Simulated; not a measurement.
# The crystal structure of KYSe₂

KYSe₂ (space group I4̄2d, No. 122); a = 7.608 Å and c = 10.557 Å. The picture shows the structure after relaxing cell and atoms with PBE.

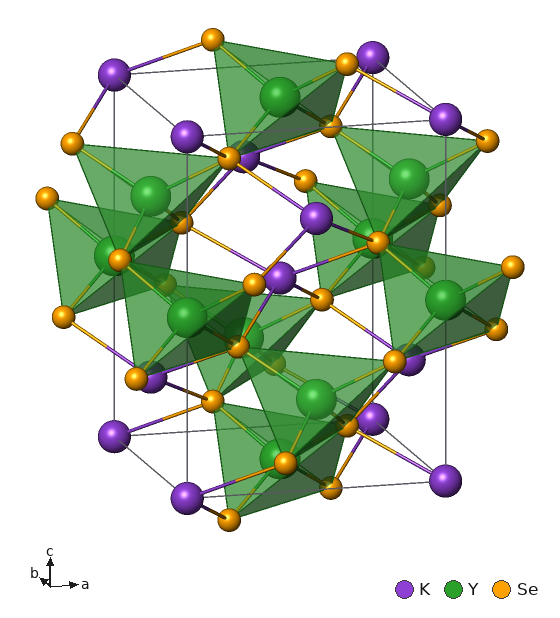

The Y atoms sit inside the shaded polyhedra. The frame is the conventional cell. Atoms beyond the cell are drawn where they complete the neighbours of those inside.

Around each K lie four Se, 3.31 Å away. Around each Y lie four Se, at the corners of a distorted tetrahedron, 2.73 Å away. The YSe₄ tetrahedra share corners with one another. Each Se is bound to two K and two Y. The bonds link all atoms into one three-dimensional net.

With 4 formula units in a cell of 611.1 Å³ the density is 3.11 g/cm³. The structure was constructed for the calculation and doesn't come from an experiment.

The run (cell relaxation, PBE, KYSe2, 8 atoms, k-mesh 4×4×4, cutoff 420 eV) took 4.4 s on 4 threads of AMD EPYC 9R45 (Zen 5), shared host.
